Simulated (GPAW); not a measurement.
**Atomisation calculation of SiH₂SF**

System: SiH₂SF, multiplicity 2.
Method: OLYP/plane waves, UKS, scalar-relativistic datasets (GPAW 26.7.0).

The geometry comes from this level: PBE0-D4/def2-TZVP.

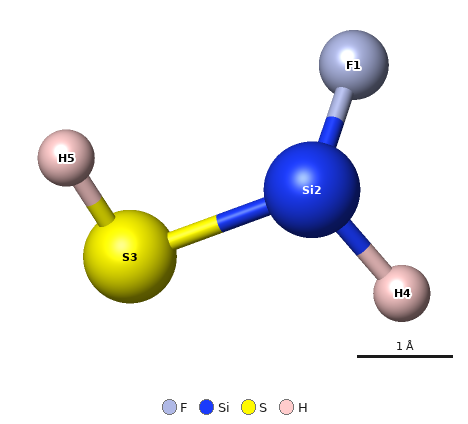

Figure 1. The structure as given in the input (ball-and-stick view, seen on its broad side; atoms are numbered from 1 in the order of the input). Bond lengths as drawn: F–Si 1.60 Å, H–S 1.34 Å, H–Si 1.49 Å and S–Si 2.12 Å.

### Input file (fh2ssi.py)
```python
import numpy as np
from ase import Atoms
from ase.units import Bohr
from gpaw import GPAW, PW, setup_paths
from gpaw.atom.configurations import parameters
from gpaw.atom.generator import Generator

# Structure
positions_bohr = np.array(
              [[ -2.347607,  -0.996264,   2.143327],
               [ -1.189394,  -0.317474,  -0.573154],
               [  2.646939,   0.828645,  -0.362449],
               [ -1.175032,  -2.676797,  -2.107989],
               [  2.159390,   3.022617,   0.822031]])
atoms = Atoms(['F', 'Si', 'S', 'H', 'H'], positions=positions_bohr * Bohr)
atoms.center(vacuum=5.0)
atoms.pbc = True
atoms.set_initial_magnetic_moments([0.333333, 0.333333, 0.333333, 0.0, 0.0])

# Generate the setups first
for symbol in ['F', 'H', 'S', 'Si']:
    Generator(symbol, xcname='GGA_X_OPTX+GGA_C_LYP', scalarrel=True, nofiles=True, txt=None).run(**parameters[symbol])
setup_paths.insert(0, '.')

# Calculator
dft = GPAW(mode={'name': 'pw', 'ecut': 340},
           xc='GGA_X_OPTX+GGA_C_LYP',
           occupations={'name': 'fermi-dirac', 'width': 0.0, 'fixmagmom': True},
           maxiter=100,
           symmetry='off',
           txt='fh2ssi.txt')
atoms.calc = dft

xcs = ['BLYP', 'PBEsol', 'revTPSS', 'PW91', 'HCTH407']
e = atoms.get_potential_energy()
e_mol = {'OLYP': e}
for xc in xcs:
    e_mol[xc] = e + dft.get_xc_difference(xc)

# Spin-polarised atoms
e_atom = {}
for symbol in sorted(set(atoms.symbols)):
    atom = Atoms(symbol, cell=atoms.cell, pbc=atoms.pbc)
    atom.center()
    atom.calc = GPAW(mode=PW(340),
                     xc='GGA_X_OPTX+GGA_C_LYP',
                     maxiter=150,
                     symmetry='off',
                     hund=True,
                     txt=f'{symbol}_atom.txt')
    e = atom.get_potential_energy()
    e_atom[symbol] = {'OLYP': e}
    for xc in xcs:
        e_atom[symbol][xc] = e + atom.calc.get_xc_difference(xc)

atomisation = {xc: sum(e_atom[x][xc] for x in atoms.symbols) - e_mol[xc] for xc in e_mol}
for xc, de in atomisation.items():
    print(f'{xc:32} {de:9.3f} eV')
```

Launched with:
```bash
python3 -u fh2ssi.py | tee fh2ssi.out
```

### What the program printed
```
OLYP                                15.704 eV
BLYP                                15.570 eV
PBEsol                              16.786 eV
revTPSS                             16.357 eV
PW91                                16.144 eV
HCTH407                             15.614 eV
```

### Summary

- outcome: converged
- energy relative to the program's reference atoms: −16.2951 eV
- atomisation energy: 15.704 eV
- dipole moment: 0.91 D
- hardware: 1 thread of Intel Xeon @ 2.70GHz, 189 GiB of memory available, shared host
- wall time: 4.6 min
- peak memory: 1.4 GiB

Further notes kept with the run: datasets made with stock radii, not tested.
